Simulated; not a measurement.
**AlH4OF: molecular dynamics (part 1 of 5)**

System: AlH4OF.
Method: RKS PBE0/def2-SVP.

It belongs to a series of runs on one base structure; here: dynamics from the highest image of the converged band. Figures and captions count atoms from 1; the log counts them from 0 in places.

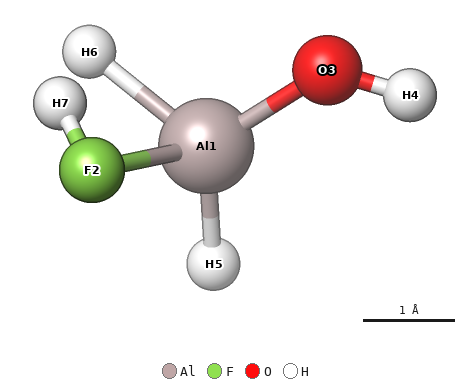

The structure as given in the input (ball-and-stick view, seen at a tilt; atoms are numbered from 1 in the order of the input). Sticks mark near contacts. Bond lengths as drawn: Al–F 1.96 Å, Al–H 1.58 to 1.69 Å, Al–O 1.70 Å, F–H 1.04 Å and H–O 0.96 Å.

**The input**
```yaml
crystal:
  periodic: [false, false, false]
  atoms:
    - { symbol: Al, position_ang: [0.033959, 0.300872, -0.078919] }
    - { symbol: F, position_ang: [-0.023979, 0.10566, 1.866312] }
    - { symbol: O, position_ang: [1.577024, -0.175359, -0.611295] }
    - { symbol: H, position_ang: [1.793928, -0.86626, -1.236995] }
    - { symbol: H, position_ang: [-1.327063, -0.195445, -0.703798] }
    - { symbol: H, position_ang: [0.083644, 1.845198, 0.595701] }
    - { symbol: H, position_ang: [0.040188, 1.116434, 1.615295] }
basis:
  gaussian: { orbitals: def2-SVP }
hamiltonian:
  xc: pbe0
md:
  timestep: 0.5
  n_steps: 200
  ensemble: nve
  temperature: 100.0
  initial_velocities: maxwell_boltzmann
  seed: 8825
```

Run as:
```bash
dft run input.yaml --threads 1 --pin off --max-ram 2048MiB --backend cpu --events-out ev --progress --plain --runs-dir out
```

**Log**
```
Engine: dft, x86_64-unknown-linux-gnu
Functional definition: PBE0
  parameter a = 0.25
  parameter kappa = 0.804
  parameter beta = 0.06672455060314922
  exchange = (1 - a)*pbe_x(kappa = kappa, mu = beta*pi^2/3) + a*exact_x
  correlation = pbe_c(beta = beta)
671 factors; integrals over basis functions are off by at most 3.5e-4 eV
mean field evaluation 1: about -11408.2433 eV, gradient 5.4e1 eV
mean field evaluation 2: about -11395.0908 eV, gradient 9.7e1 eV
mean field evaluation 4: about -11413.2566 eV, gradient 5.5e0 eV
mean field evaluation 8: about -11413.3118 eV, gradient 1.8e-2 eV
mean field -11413.31183291 eV, -419.4314736387 hartree, gradient 1.2e-5 eV, S^2 0.000000; 0 other end points of the search recorded, 0 dependent functions left out
the calculation of the forces begins
reference -11413.31186048 eV, -419.4314746519 hartree; 17, 17 occupied and 49, 49 virtual orbitals, 671 factors
md step     0: t =     0.00 fs  T =   100.0 K  F+E_penalty+E_count = -11413.31183291 eV  E_kin = 0.064630 eV  conserved = -11413.24720291 eV  (23 SCF iters)
these checks for a lower state are left out or cut short: starts, cluster_reference, orbital_swaps, neighbouring_geometries, increment
671 factors; integrals over basis functions are off by at most 3.5e-4 eV
mean field evaluation 16: about -11413.3013 eV, gradient 8.8e-4 eV
mean field -11413.31113102 eV, -419.4314478450 hartree, gradient 5.7e-6 eV, S^2 0.000000; 0 other end points of the search recorded, 0 dependent functions left out
the calculation of the forces begins
reference -11413.31115860 eV, -419.4314488585 hartree; 17, 17 occupied and 49, 49 virtual orbitals, 671 factors
md step     1: t =     0.50 fs  T =    98.9 K  F+E_penalty+E_count = -11413.31113102 eV  E_kin = 0.063942 eV  conserved = -11413.24718946 eV  (28 SCF iters)
[... from here on the SCF iterations and repeated set-up lines of each step are left out, up to the last step ...]
md step     2: t =     1.00 fs  T =    96.1 K  F+E_penalty+E_count = -11413.30925983 eV  E_kin = 0.062109 eV  conserved = -11413.24715078 eV  (28 SCF iters)
md step     3: t =     1.50 fs  T =    92.4 K  F+E_penalty+E_count = -11413.30683093 eV  E_kin = 0.059724 eV  conserved = -11413.24710668 eV  (28 SCF iters)
md step     4: t =     2.00 fs  T =    88.9 K  F+E_penalty+E_count = -11413.30454050 eV  E_kin = 0.057463 eV  conserved = -11413.24707736 eV  (21 SCF iters)
md step     5: t =     2.50 fs  T =    86.3 K  F+E_penalty+E_count = -11413.30285229 eV  E_kin = 0.055778 eV  conserved = -11413.24707461 eV  (22 SCF iters)
md step     6: t =     3.00 fs  T =    84.7 K  F+E_penalty+E_count = -11413.30181044 eV  E_kin = 0.054713 eV  conserved = -11413.24709762 eV  (22 SCF iters)
md step     7: t =     3.50 fs  T =    83.4 K  F+E_penalty+E_count = -11413.30105220 eV  E_kin = 0.053919 eV  conserved = -11413.24713350 eV  (22 SCF iters)
md step     8: t =     4.00 fs  T =    81.8 K  F+E_penalty+E_count = -11413.30001158 eV  E_kin = 0.052849 eV  conserved = -11413.24716254 eV  (22 SCF iters)
md step     9: t =     4.50 fs  T =    79.0 K  F+E_penalty+E_count = -11413.29822846 eV  E_kin = 0.051061 eV  conserved = -11413.24716717 eV  (22 SCF iters)
md step    10: t =     5.00 fs  T =    75.0 K  F+E_penalty+E_count = -11413.29561974 eV  E_kin = 0.048478 eV  conserved = -11413.24714217 eV  (22 SCF iters)
md step    11: t =     5.50 fs  T =    70.3 K  F+E_penalty+E_count = -11413.29255913 eV  E_kin = 0.045460 eV  conserved = -11413.24709930 eV  (22 SCF iters)
md step    12: t =     6.00 fs  T =    66.0 K  F+E_penalty+E_count = -11413.28969330 eV  E_kin = 0.042630 eV  conserved = -11413.24706284 eV  (22 SCF iters)
md step    13: t =     6.50 fs  T =    62.7 K  F+E_penalty+E_count = -11413.28757345 eV  E_kin = 0.040519 eV  conserved = -11413.24705468 eV  (21 SCF iters)
md step    14: t =     7.00 fs  T =    60.7 K  F+E_penalty+E_count = -11413.28632384 eV  E_kin = 0.039244 eV  conserved = -11413.24707974 eV  (22 SCF iters)
md step    15: t =     7.50 fs  T =    59.5 K  F+E_penalty+E_count = -11413.28556675 eV  E_kin = 0.038444 eV  conserved = -11413.24712250 eV  (22 SCF iters)
md step    16: t =     8.00 fs  T =    58.0 K  F+E_penalty+E_count = -11413.28465627 eV  E_kin = 0.037499 eV  conserved = -11413.24715749 eV  (22 SCF iters)
md step    17: t =     8.50 fs  T =    55.5 K  F+E_penalty+E_count = -11413.28306382 eV  E_kin = 0.035898 eV  conserved = -11413.24716547 eV  (22 SCF iters)
md step    18: t =     9.00 fs  T =    51.9 K  F+E_penalty+E_count = -11413.28067362 eV  E_kin = 0.033530 eV  conserved = -11413.24714347 eV  (22 SCF iters)
md step    19: t =     9.50 fs  T =    47.5 K  F+E_penalty+E_count = -11413.27783255 eV  E_kin = 0.030729 eV  conserved = -11413.24710396 eV  (22 SCF iters)
md step    20: t =    10.00 fs  T =    43.5 K  F+E_penalty+E_count = -11413.27516042 eV  E_kin = 0.028094 eV  conserved = -11413.24706659 eV  (23 SCF iters)
md step    21: t =    10.50 fs  T =    40.5 K  F+E_penalty+E_count = -11413.27324429 eV  E_kin = 0.026196 eV  conserved = -11413.24704854 eV  (21 SCF iters)
md step    22: t =    11.00 fs  T =    39.2 K  F+E_penalty+E_count = -11413.27236855 eV  E_kin = 0.025311 eV  conserved = -11413.24705751 eV  (21 SCF iters)
md step    23: t =    11.50 fs  T =    39.2 K  F+E_penalty+E_count = -11413.27239351 eV  E_kin = 0.025305 eV  conserved = -11413.24708894 eV  (21 SCF iters)
md step    24: t =    12.00 fs  T =    39.8 K  F+E_penalty+E_count = -11413.27282774 eV  E_kin = 0.025700 eV  conserved = -11413.24712776 eV  (21 SCF iters)
md step    25: t =    12.50 fs  T =    40.1 K  F+E_penalty+E_count = -11413.27306620 eV  E_kin = 0.025912 eV  conserved = -11413.24715437 eV  (22 SCF iters)
md step    26: t =    13.00 fs  T =    39.5 K  F+E_penalty+E_count = -11413.27269630 eV  E_kin = 0.025542 eV  conserved = -11413.24715388 eV  (22 SCF iters)
md step    27: t =    13.50 fs  T =    38.1 K  F+E_penalty+E_count = -11413.27172622 eV  E_kin = 0.024601 eV  conserved = -11413.24712502 eV  (22 SCF iters)
md step    28: t =    14.00 fs  T =    36.4 K  F+E_penalty+E_count = -11413.27059915 eV  E_kin = 0.023516 eV  conserved = -11413.24708325 eV  (22 SCF iters)
md step    29: t =    14.50 fs  T =    35.4 K  F+E_penalty+E_count = -11413.26995376 eV  E_kin = 0.022901 eV  conserved = -11413.24705314 eV  (22 SCF iters)
md step    30: t =    15.00 fs  T =    35.9 K  F+E_penalty+E_count = -11413.27024894 eV  E_kin = 0.023196 eV  conserved = -11413.24705325 eV  (22 SCF iters)
md step    31: t =    15.50 fs  T =    37.8 K  F+E_penalty+E_count = -11413.27148253 eV  E_kin = 0.024399 eV  conserved = -11413.24708352 eV  (22 SCF iters)
md step    32: t =    16.00 fs  T =    40.3 K  F+E_penalty+E_count = -11413.27319220 eV  E_kin = 0.026067 eV  conserved = -11413.24712532 eV  (22 SCF iters)
md step    33: t =    16.50 fs  T =    42.7 K  F+E_penalty+E_count = -11413.27473743 eV  E_kin = 0.027583 eV  conserved = -11413.24715411 eV  (22 SCF iters)
md step    34: t =    17.00 fs  T =    44.1 K  F+E_penalty+E_count = -11413.27567401 eV  E_kin = 0.028519 eV  conserved = -11413.24715467 eV  (22 SCF iters)
md step    35: t =    17.50 fs  T =    44.7 K  F+E_penalty+E_count = -11413.27599036 eV  E_kin = 0.028862 eV  conserved = -11413.24712854 eV  (22 SCF iters)
md step    36: t =    18.00 fs  T =    44.9 K  F+E_penalty+E_count = -11413.27608881 eV  E_kin = 0.028998 eV  conserved = -11413.24709094 eV  (22 SCF iters)
md step    37: t =    18.50 fs  T =    45.6 K  F+E_penalty+E_count = -11413.27655244 eV  E_kin = 0.029491 eV  conserved = -11413.24706172 eV  (21 SCF iters)
md step    38: t =    19.00 fs  T =    47.6 K  F+E_penalty+E_count = -11413.27783582 eV  E_kin = 0.030780 eV  conserved = -11413.24705597 eV  (22 SCF iters)
md step    39: t =    19.50 fs  T =    51.0 K  F+E_penalty+E_count = -11413.28002758 eV  E_kin = 0.032950 eV  conserved = -11413.24707787 eV  (22 SCF iters)
md step    40: t =    20.00 fs  T =    55.2 K  F+E_penalty+E_count = -11413.28278431 eV  E_kin = 0.035665 eV  conserved = -11413.24711899 eV  (22 SCF iters)
md step    41: t =    20.50 fs  T =    59.3 K  F+E_penalty+E_count = -11413.28546409 eV  E_kin = 0.038303 eV  conserved = -11413.24716121 eV  (21 SCF iters)
md step    42: t =    21.00 fs  T =    62.2 K  F+E_penalty+E_count = -11413.28741191 eV  E_kin = 0.040228 eV  conserved = -11413.24718385 eV  (24 SCF iters)
md step    43: t =    21.50 fs  T =    63.6 K  F+E_penalty+E_count = -11413.28827944 eV  E_kin = 0.041105 eV  conserved = -11413.24717411 eV  (28 SCF iters)
md step    44: t =    22.00 fs  T =    63.6 K  F+E_penalty+E_count = -11413.28821954 eV  E_kin = 0.041084 eV  conserved = -11413.24713542 eV  (21 SCF iters)
md step    45: t =    22.50 fs  T =    63.0 K  F+E_penalty+E_count = -11413.28782776 eV  E_kin = 0.040740 eV  conserved = -11413.24708825 eV  (21 SCF iters)
md step    46: t =    23.00 fs  T =    63.1 K  F+E_penalty+E_count = -11413.28782636 eV  E_kin = 0.040767 eV  conserved = -11413.24705947 eV  (21 SCF iters)
md step    47: t =    23.50 fs  T =    64.4 K  F+E_penalty+E_count = -11413.28865573 eV  E_kin = 0.041590 eV  conserved = -11413.24706554 eV  (21 SCF iters)
md step    48: t =    24.00 fs  T =    66.7 K  F+E_penalty+E_count = -11413.29022552 eV  E_kin = 0.043124 eV  conserved = -11413.24710166 eV  (22 SCF iters)
md step    49: t =    24.50 fs  T =    69.4 K  F+E_penalty+E_count = -11413.29198751 eV  E_kin = 0.044842 eV  conserved = -11413.24714541 eV  (22 SCF iters)
md step    50: t =    25.00 fs  T =    71.3 K  F+E_penalty+E_count = -11413.29327447 eV  E_kin = 0.046102 eV  conserved = -11413.24717213 eV  (22 SCF iters)
md step    51: t =    25.50 fs  T =    72.0 K  F+E_penalty+E_count = -11413.29367829 eV  E_kin = 0.046509 eV  conserved = -11413.24716934 eV  (22 SCF iters)
md step    52: t =    26.00 fs  T =    71.3 K  F+E_penalty+E_count = -11413.29324457 eV  E_kin = 0.046103 eV  conserved = -11413.24714179 eV  (22 SCF iters)
md step    53: t =    26.50 fs  T =    70.1 K  F+E_penalty+E_count = -11413.29240293 eV  E_kin = 0.045297 eV  conserved = -11413.24710634 eV  (22 SCF iters)
md step    54: t =    27.00 fs  T =    69.0 K  F+E_penalty+E_count = -11413.29170756 eV  E_kin = 0.044626 eV  conserved = -11413.24708202 eV  (22 SCF iters)
md step    55: t =    27.50 fs  T =    68.8 K  F+E_penalty+E_count = -11413.29153893 eV  E_kin = 0.044458 eV  conserved = -11413.24708126 eV  (21 SCF iters)
md step    56: t =    28.00 fs  T =    69.3 K  F+E_penalty+E_count = -11413.29190813 eV  E_kin = 0.044803 eV  conserved = -11413.24710476 eV  (22 SCF iters)
md step    57: t =    28.50 fs  T =    70.1 K  F+E_penalty+E_count = -11413.29244646 eV  E_kin = 0.045305 eV  conserved = -11413.24714102 eV  (21 SCF iters)
md step    58: t =    29.00 fs  T =    70.3 K  F+E_penalty+E_count = -11413.29258749 eV  E_kin = 0.045417 eV  conserved = -11413.24717084 eV  (21 SCF iters)
md step    59: t =    29.50 fs  T =    69.1 K  F+E_penalty+E_count = -11413.29186780 eV  E_kin = 0.044692 eV  conserved = -11413.24717622 eV  (21 SCF iters)
md step    60: t =    30.00 fs  T =    66.6 K  F+E_penalty+E_count = -11413.29020436 eV  E_kin = 0.043053 eV  conserved = -11413.24715112 eV  (21 SCF iters)
md step    61: t =    30.50 fs  T =    63.2 K  F+E_penalty+E_count = -11413.28798397 eV  E_kin = 0.040877 eV  conserved = -11413.24710710 eV  (21 SCF iters)
md step    62: t =    31.00 fs  T =    60.0 K  F+E_penalty+E_count = -11413.28587744 eV  E_kin = 0.038808 eV  conserved = -11413.24706988 eV  (22 SCF iters)
md step    63: t =    31.50 fs  T =    57.8 K  F+E_penalty+E_count = -11413.28445018 eV  E_kin = 0.037387 eV  conserved = -11413.24706282 eV  (21 SCF iters)
md step    64: t =    32.00 fs  T =    56.8 K  F+E_penalty+E_count = -11413.28380938 eV  E_kin = 0.036719 eV  conserved = -11413.24709069 eV  (22 SCF iters)
md step    65: t =    32.50 fs  T =    56.3 K  F+E_penalty+E_count = -11413.28353350 eV  E_kin = 0.036398 eV  conserved = -11413.24713553 eV  (24 SCF iters)
md step    66: t =    33.00 fs  T =    55.4 K  F+E_penalty+E_count = -11413.28294481 eV  E_kin = 0.035776 eV  conserved = -11413.24716840 eV  (22 SCF iters)
md step    67: t =    33.50 fs  T =    53.2 K  F+E_penalty+E_count = -11413.28154546 eV  E_kin = 0.034377 eV  conserved = -11413.24716885 eV  (22 SCF iters)
md step    68: t =    34.00 fs  T =    49.8 K  F+E_penalty+E_count = -11413.27933311 eV  E_kin = 0.032197 eV  conserved = -11413.24713591 eV  (22 SCF iters)
md step    69: t =    34.50 fs  T =    46.0 K  F+E_penalty+E_count = -11413.27681968 eV  E_kin = 0.029733 eV  conserved = -11413.24708676 eV  (21 SCF iters)
md step    70: t =    35.00 fs  T =    42.9 K  F+E_penalty+E_count = -11413.27476931 eV  E_kin = 0.027723 eV  conserved = -11413.24704607 eV  (22 SCF iters)
md step    71: t =    35.50 fs  T =    41.4 K  F+E_penalty+E_count = -11413.27381572 eV  E_kin = 0.026782 eV  conserved = -11413.24703371 eV  (21 SCF iters)
md step    72: t =    36.00 fs  T =    41.9 K  F+E_penalty+E_count = -11413.27415135 eV  E_kin = 0.027095 eV  conserved = -11413.24705613 eV  (21 SCF iters)
md step    73: t =    36.50 fs  T =    43.8 K  F+E_penalty+E_count = -11413.27542596 eV  E_kin = 0.028322 eV  conserved = -11413.24710376 eV  (21 SCF iters)
md step    74: t =    37.00 fs  T =    46.0 K  F+E_penalty+E_count = -11413.27689816 eV  E_kin = 0.029744 eV  conserved = -11413.24715464 eV  (22 SCF iters)
md step    75: t =    37.50 fs  T =    47.3 K  F+E_penalty+E_count = -11413.27778069 eV  E_kin = 0.030597 eV  conserved = -11413.24718352 eV  (21 SCF iters)
md step    76: t =    38.00 fs  T =    47.1 K  F+E_penalty+E_count = -11413.27763049 eV  E_kin = 0.030456 eV  conserved = -11413.24717481 eV  (22 SCF iters)
md step    77: t =    38.50 fs  T =    45.6 K  F+E_penalty+E_count = -11413.27658572 eV  E_kin = 0.029453 eV  conserved = -11413.24713265 eV  (22 SCF iters)
md step    78: t =    39.00 fs  T =    43.7 K  F+E_penalty+E_count = -11413.27529703 eV  E_kin = 0.028216 eV  conserved = -11413.24708103 eV  (21 SCF iters)
md step    79: t =    39.50 fs  T =    42.6 K  F+E_penalty+E_count = -11413.27455691 eV  E_kin = 0.027506 eV  conserved = -11413.24705067 eV  (21 SCF iters)
md step    80: t =    40.00 fs  T =    43.0 K  F+E_penalty+E_count = -11413.27483191 eV  E_kin = 0.027773 eV  conserved = -11413.24705918 eV  (20 SCF iters)
md step    81: t =    40.50 fs  T =    44.7 K  F+E_penalty+E_count = -11413.27599562 eV  E_kin = 0.028896 eV  conserved = -11413.24709915 eV  (21 SCF iters)
md step    82: t =    41.00 fs  T =    46.9 K  F+E_penalty+E_count = -11413.27743690 eV  E_kin = 0.030292 eV  conserved = -11413.24714477 eV  (22 SCF iters)
md step    83: t =    41.50 fs  T =    48.4 K  F+E_penalty+E_count = -11413.27845284 eV  E_kin = 0.031283 eV  conserved = -11413.24716939 eV  (22 SCF iters)
md step    84: t =    42.00 fs  T =    48.7 K  F+E_penalty+E_count = -11413.27865735 eV  E_kin = 0.031496 eV  conserved = -11413.24716164 eV  (21 SCF iters)
md step    85: t =    42.50 fs  T =    48.0 K  F+E_penalty+E_count = -11413.27816210 eV  E_kin = 0.031033 eV  conserved = -11413.24712911 eV  (21 SCF iters)
md step    86: t =    43.00 fs  T =    47.0 K  F+E_penalty+E_count = -11413.27746662 eV  E_kin = 0.030376 eV  conserved = -11413.24709091 eV  (21 SCF iters)
md step    87: t =    43.50 fs  T =    46.6 K  F+E_penalty+E_count = -11413.27716360 eV  E_kin = 0.030097 eV  conserved = -11413.24706674 eV  (21 SCF iters)
md step    88: t =    44.00 fs  T =    47.3 K  F+E_penalty+E_count = -11413.27763073 eV  E_kin = 0.030563 eV  conserved = -11413.24706786 eV  (24 SCF iters)
md step    89: t =    44.50 fs  T =    49.1 K  F+E_penalty+E_count = -11413.27885240 eV  E_kin = 0.031760 eV  conserved = -11413.24709287 eV  (22 SCF iters)
md step    90: t =    45.00 fs  T =    51.5 K  F+E_penalty+E_count = -11413.28044123 eV  E_kin = 0.033313 eV  conserved = -11413.24712853 eV  (21 SCF iters)
md step    91: t =    45.50 fs  T =    53.7 K  F+E_penalty+E_count = -11413.28184635 eV  E_kin = 0.034691 eV  conserved = -11413.24715543 eV  (22 SCF iters)
md step    92: t =    46.00 fs  T =    54.9 K  F+E_penalty+E_count = -11413.28265613 eV  E_kin = 0.035499 eV  conserved = -11413.24715759 eV  (21 SCF iters)
md step    93: t =    46.50 fs  T =    55.3 K  F+E_penalty+E_count = -11413.28284191 eV  E_kin = 0.035709 eV  conserved = -11413.24713259 eV  (22 SCF iters)
md step    94: t =    47.00 fs  T =    55.2 K  F+E_penalty+E_count = -11413.28278901 eV  E_kin = 0.035693 eV  conserved = -11413.24709577 eV  (21 SCF iters)
md step    95: t =    47.50 fs  T =    55.7 K  F+E_penalty+E_count = -11413.28305931 eV  E_kin = 0.035987 eV  conserved = -11413.24707214 eV  (21 SCF iters)
md step    96: t =    48.00 fs  T =    57.1 K  F+E_penalty+E_count = -11413.28400996 eV  E_kin = 0.036930 eV  conserved = -11413.24707985 eV  (22 SCF iters)
md step    97: t =    48.50 fs  T =    59.4 K  F+E_penalty+E_count = -11413.28552178 eV  E_kin = 0.038406 eV  conserved = -11413.24711591 eV  (22 SCF iters)
md step    98: t =    49.00 fs  T =    61.7 K  F+E_penalty+E_count = -11413.28704361 eV  E_kin = 0.039885 eV  conserved = -11413.24715811 eV  (22 SCF iters)
md step    99: t =    49.50 fs  T =    63.1 K  F+E_penalty+E_count = -11413.28793096 eV  E_kin = 0.040751 eV  conserved = -11413.24717996 eV  (22 SCF iters)
md step   100: t =    50.00 fs  T =    62.9 K  F+E_penalty+E_count = -11413.28784874 eV  E_kin = 0.040680 eV  conserved = -11413.24716826 eV  (21 SCF iters)
md step   101: t =    50.50 fs  T =    61.7 K  F+E_penalty+E_count = -11413.28697696 eV  E_kin = 0.039847 eV  conserved = -11413.24712959 eV  (22 SCF iters)
md step   102: t =    51.00 fs  T =    60.1 K  F+E_penalty+E_count = -11413.28591421 eV  E_kin = 0.038830 eV  conserved = -11413.24708455 eV  (22 SCF iters)
md step   103: t =    51.50 fs  T =    59.3 K  F+E_penalty+E_count = -11413.28536145 eV  E_kin = 0.038306 eV  conserved = -11413.24705569 eV  (22 SCF iters)
md step   104: t =    52.00 fs  T =    59.9 K  F+E_penalty+E_count = -11413.28576906 eV  E_kin = 0.038712 eV  conserved = -11413.24705710 eV  (22 SCF iters)
md step   105: t =    52.50 fs  T =    61.9 K  F+E_penalty+E_count = -11413.28711740 eV  E_kin = 0.040029 eV  conserved = -11413.24708793 eV  (22 SCF iters)
md step   106: t =    53.00 fs  T =    64.7 K  F+E_penalty+E_count = -11413.28892756 eV  E_kin = 0.041794 eV  conserved = -11413.24713311 eV  (22 SCF iters)
md step   107: t =    53.50 fs  T =    67.0 K  F+E_penalty+E_count = -11413.29049776 eV  E_kin = 0.043328 eV  conserved = -11413.24716938 eV  (22 SCF iters)
md step   108: t =    54.00 fs  T =    68.2 K  F+E_penalty+E_count = -11413.29126705 eV  E_kin = 0.044091 eV  conserved = -11413.24717584 eV  (22 SCF iters)
md step   109: t =    54.50 fs  T =    68.1 K  F+E_penalty+E_count = -11413.29113626 eV  E_kin = 0.043990 eV  conserved = -11413.24714595 eV  (22 SCF iters)
md step   110: t =    55.00 fs  T =    67.3 K  F+E_penalty+E_count = -11413.29056252 eV  E_kin = 0.043468 eV  conserved = -11413.24709425 eV  (21 SCF iters)
md step   111: t =    55.50 fs  T =    67.0 K  F+E_penalty+E_count = -11413.29033298 eV  E_kin = 0.043282 eV  conserved = -11413.24705056 eV  (23 SCF iters)
md step   112: t =    56.00 fs  T =    68.2 K  F+E_penalty+E_count = -11413.29110863 eV  E_kin = 0.044066 eV  conserved = -11413.24704277 eV  (22 SCF iters)
md step   113: t =    56.50 fs  T =    71.1 K  F+E_penalty+E_count = -11413.29300369 eV  E_kin = 0.045926 eV  conserved = -11413.24707801 eV  (21 SCF iters)
md step   114: t =    57.00 fs  T =    74.8 K  F+E_penalty+E_count = -11413.29547940 eV  E_kin = 0.048342 eV  conserved = -11413.24713723 eV  (21 SCF iters)
```

The PBE0/def2-SVP dynamics run behind this (7 atoms in its input) took 4.6 min of wall time on one thread of Intel Xeon Platinum 8488C (Sapphire Rapids), with a peak memory of 0.13 GiB. The host was shared, and the program was a development build.
